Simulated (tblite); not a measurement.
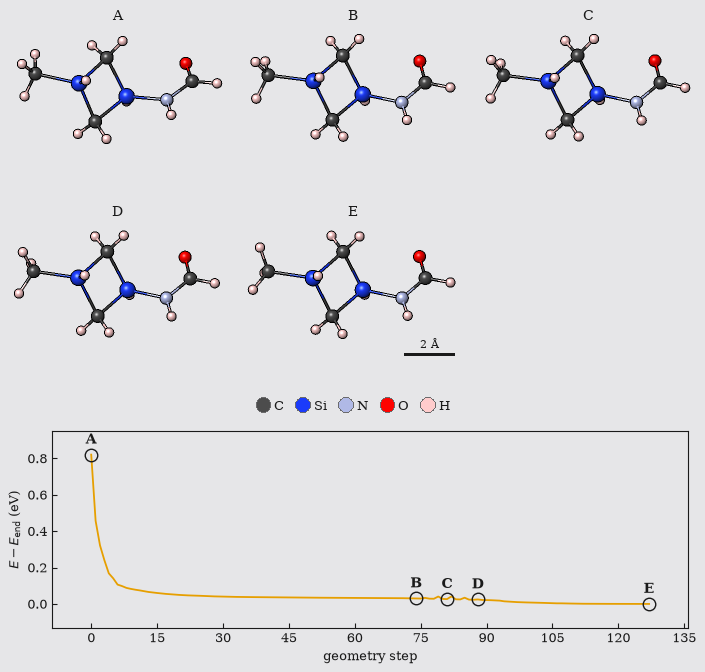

Frames of a relaxation of C₄H₁₁NOSi₂, marked on the history of the run. A ball-and-stick model, seen at a tilt.

Theory: GFN2-xTB geometry optimisation, gas phase (tblite). 

### What happens along the run?

An H atom moves most after the best rigid fit: 1.00 Å. Largest moves by element: H 1.00 Å, O 0.28 Å, N 0.16 Å, Si 0.16 Å, C 0.12 Å. Some distances before and after: O–Si 2.917 → 2.737 Å, C–N 1.434 → 1.335 Å, C–Si 1.844 → 1.920 Å, C–Si 1.873 → 1.924 Å. Bond angles that change, for instance: H–C–H 115.0° → 106.5°, C–Si–H 115.1° → 121.6°, C–Si–N 113.0° → 107.0°. Among other motions, torsion angles change about C–Si by about 55°. Over 127 geometry steps the energy falls by 0.821 eV. Cost: 2 s on 1 thread of Arm Neoverse N1, on a shared host. From step 0 to 74: an H atom moves most (0.37 Å), energy −0.791 eV. From step 74 to 81: an H atom moves most (0.11 Å), energy −0.004 eV. From step 81 to 88: an H atom moves most (0.20 Å), energy −0.002 eV. From step 88 to 127: an H atom moves most (0.39 Å), energy −0.025 eV.

```json
{"step": "0", "E − E(0), eV": "0.0000"}
{"step": "1", "E − E(0), eV": "-0.3640"}
{"step": "2", "E − E(0), eV": "-0.4990"}
{"step": "3", "E − E(0), eV": "-0.5806"}
{"step": "4", "E − E(0), eV": "-0.6525"}
{"step": "5", "E − E(0), eV": "-0.6800"}
{"step": "6", "E − E(0), eV": "-0.7145"}
{"step": "7", "E − E(0), eV": "-0.7225"}
{"step": "8", "E − E(0), eV": "-0.7325"}
{"step": "9", "E − E(0), eV": "-0.7380"}
{"step": "10", "E − E(0), eV": "-0.7424"}
{"step": "16", "E − E(0), eV": "-0.7632"}
{"step": "22", "E − E(0), eV": "-0.7737"}
{"step": "28", "E − E(0), eV": "-0.7793"}
{"step": "35", "E − E(0), eV": "-0.7829"}
{"step": "41", "E − E(0), eV": "-0.7842"}
{"step": "47", "E − E(0), eV": "-0.7857"}
{"step": "53", "E − E(0), eV": "-0.7867"}
{"step": "59", "E − E(0), eV": "-0.7874"}
{"step": "65", "E − E(0), eV": "-0.7881"}
{"step": "72", "E − E(0), eV": "-0.7897"}
{"step": "78", "E − E(0), eV": "-0.7923"}
{"step": "84", "E − E(0), eV": "-0.7960"}
{"step": "90", "E − E(0), eV": "-0.7995"}
{"step": "96", "E − E(0), eV": "-0.8092"}
{"step": "102", "E − E(0), eV": "-0.8143"}
{"step": "109", "E − E(0), eV": "-0.8185"}
{"step": "115", "E − E(0), eV": "-0.8201"}
{"step": "121", "E − E(0), eV": "-0.8205"}
{"step": "127", "E − E(0), eV": "-0.8209"}
```
